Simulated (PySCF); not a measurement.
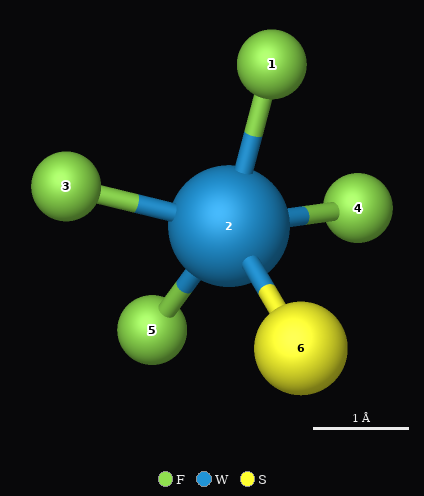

*The structure (ball-and-stick view, seen at a tilt; atoms are numbered from 1 in the order of the input). Sticks mark near contacts.*

## Single-point calculation of WSF$_{4}$

- system: WSF$_{4}$, SMILES [F][W]([F])([F])([F])=[S]
- method: MP2/def2-SVP, RHF, core potentials def2-svp (PySCF 2.14.0)

The geometry comes from this level: PBE0-D4/def2-TZVP.

**Input (run.py)**
```python
from pyscf import gto, mp

mol = gto.M(
    atom=[
    ('F', (-0.752800, -1.555000, 0.668600)),
    ('W', (0.007000, -0.014300, -0.010700)),
    ('F', (1.552100, -0.558200, 0.843400)),
    ('F', (-1.177400, -0.207900, -1.415000)),
    ('F', (1.127500, 0.788800, -1.240300)),
    ('S', (-0.756400, 1.546700, 1.154000)),
],
    ecp={'W': 'def2-svp'},
    basis='def2-svp',
    verbose=3,
    charge=0,
    max_memory=1860,
)

calc0 = mol.RHF()
calc0.conv_tol = 1e-10
calc0.kernel()
if not calc0.converged:
    calc0 = calc0.newton().run(calc0.mo_coeff, calc0.mo_occ)

pt = mp.MP2(calc0, frozen=9).run()
etot = pt.e_tot
print('E = %.10f Eh' % etot)
```

Machine: 1 thread of Intel Xeon (Sapphire Rapids), 16 GiB of memory available, shared host.

Run as:
```bash
OMP_NUM_THREADS=1 python run.py
```

**What the program printed**
```
converged SCF energy = -861.397604126107
E(RMP2) = -862.659182416255  E_corr = -1.26157829014754
E(SCS-RMP2) = -862.583908295206  E_corr = -1.18630416909818
E = -862.6591824163 Eh
```

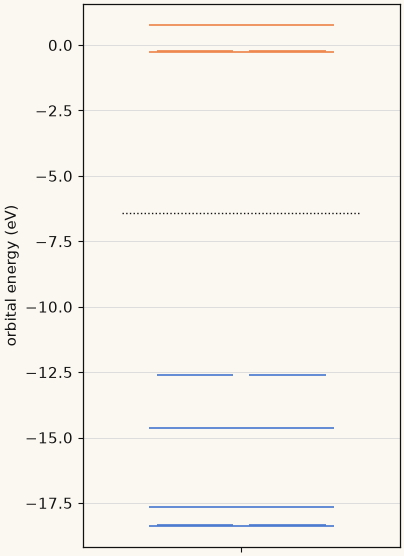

*Orbital energies near the frontier (SCF reference); the dotted line parts filled from empty levels, and levels within 0.02 eV of each other stand side by side.*

Highest filled −12.60 eV, lowest empty −0.26 eV, 12.34 eV apart.

**Results in brief**

| quantity | value |
| --- | --- |
| outcome | converged |
| total energy | −862.659182 hartree |
| SCF energy | −861.397604 hartree |
| correlation energy | −1.261578 hartree |
| basis functions | 106 |
| HOMO of the SCF reference | −12.60 eV |
| LUMO of the SCF reference | −0.26 eV |
| wall time | 2.4 s |
| peak memory | 0.34 GiB |
